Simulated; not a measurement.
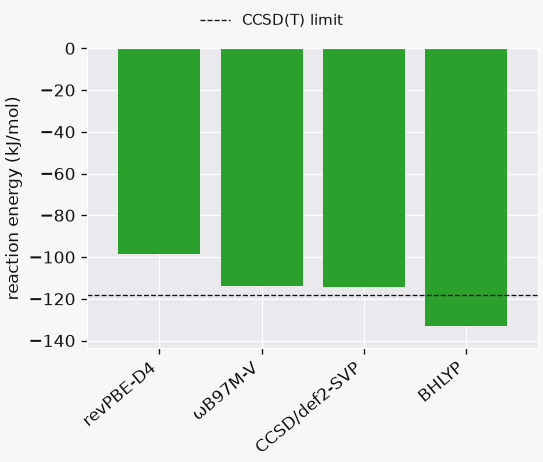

Electronic reaction energy of CH₇AlSeSi ([AlH2][CH2][SiH2][SeH]) + CH₃F (CF) → SiH₃SeF (F[SiH2][SeH]) + C₂H₇Al (C[CH2][AlH2]) (SMILES in brackets) at several levels (functionals in def2-TZVPP unless a basis is named), isolated molecules at PBE0-D4 triple-zeta geometries, minima by their frequencies, no zero-point or thermal terms. The line is frozen-core CCSD(T) at the basis limit (MP2 extrapolated from triple and quadruple zeta, plus CCSD(T) less MP2 in a smaller set). No dispersion term is added to BHLYP. The distance of CCSD/def2-SVP to the limit includes basis error.

Q: Which level comes closest to the line (CCSD(T) limit), and which misses most?

A: Closest CCSD/def2-SVP (−114.4 kJ/mol), against −118.4 kJ/mol; farthest revPBE-D4 (−98.5 kJ/mol).

Q: What do zero-point energy and temperature add?

A: Zero-point change 0.2 kJ/mol; at 298.15 K and 1 bar the CCSD(T) limit plus thermal terms gives an enthalpy of reaction of −117.5 and a free energy of −127.2 kJ/mol (harmonic PBE0-D4 modes, ideal gas).

Known limits of this run: no scalar relativity up to krypton; outer-core shells are correlated without core-valence functions, which makes the correlated values less sure; one conformer of each flexible molecule.
